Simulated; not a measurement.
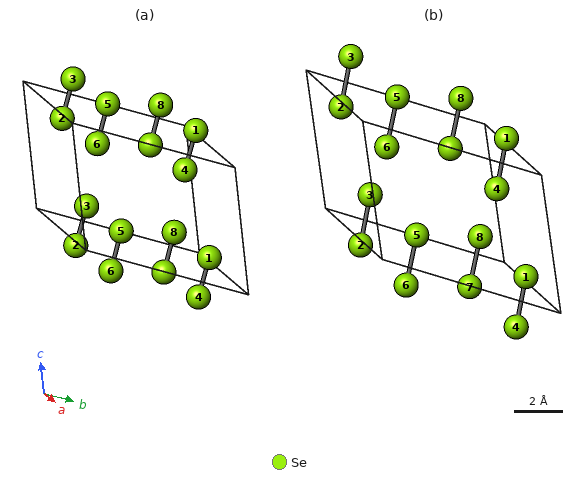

The structure of a crystal of Se (built on the O_12 type) (coarse preliminary run) before (left) and after (right) a relaxation, at one scale.

Style: ball-and-stick. Shown: the cell of the calculation, slightly off an axis.

Case: O type (C2/m, No. 12).

Level of theory: DFT PBE, scalar-relativistic, plane waves, PAW.

Input
```yaml
crystal:
  lattice:
    - [5.8390162195, -4.1268730696, 0.0]
    - [5.8390162195, 4.1268730696, 0.0]
    - [-2.4092205844, 0.0, 4.8746774153]
  atoms:
    - { symbol: Se, position: [0.826, 0.826, 0.174] }
    - { symbol: Se, position: [0.174, 0.174, 0.826] }
    - { symbol: Se, position: [0.248, 0.248, 0.186] }
    - { symbol: Se, position: [0.752, 0.752, 0.814] }
    - { symbol: Se, position: [0.7691, 0.3029, 0.181] }
    - { symbol: Se, position: [0.6971, 0.2309, 0.819] }
    - { symbol: Se, position: [0.2309, 0.6971, 0.819] }
    - { symbol: Se, position: [0.3029, 0.7691, 0.181] }
basis:
  ecutwfc: 420
kpoints:
  mp_grid: { grid: [4, 4, 4] }
hamiltonian:
  xc: pbe
scf:
  occupations: { method: gaussian, width: 0.1 }
  lower_state_search: "off"
output:
  forces: true
  stress: true
  eigenvalues: true
relax:
  adjacent_minimum: "off"
  f_tol: 0.04
  max_steps: 70
  cell: { stress_tol: 0.4 }
```

What changed between the two?

The largest moves relative to the cell, 0.79 Å, are those of Se3 and Se4. Se3 goes along [−1 −1 2]. Cell: a = b 7.150 → 7.905 Å (+10.6 %), c 5.438 → 5.950 Å (+9.4 %), α 111.2° → 114.6°, β 111.2° → 114.6°, γ 70.5° → 68.2°. Volume +27.0 %. Near-neighbour distances that change, for instance: Se1–Se4 1.755 → 2.187 Å, Se5–Se6 1.765 → 2.184 Å, Se3–Se5 3.305 → 2.998 Å. The space group stays C2/m (No. 12). After 9 accepted moves (10 points after the start) the energy has fallen by 1929 meV per atom. Largest force component: 24 eV/Å at the start, 0.035 eV/Å at the end. Pressure: 35.88 GPa at the start and −0.04 GPa at the end. At 1 point the geometry stayed and the basis and grid were re-selected for the new cell (energy shift of 0.9 meV per atom at most each time).

Run time: the PBE cell relaxation behind this (8 atoms in its input) needed 5.6 min (wall time) on one thread (processor not recorded). The program was a development build.
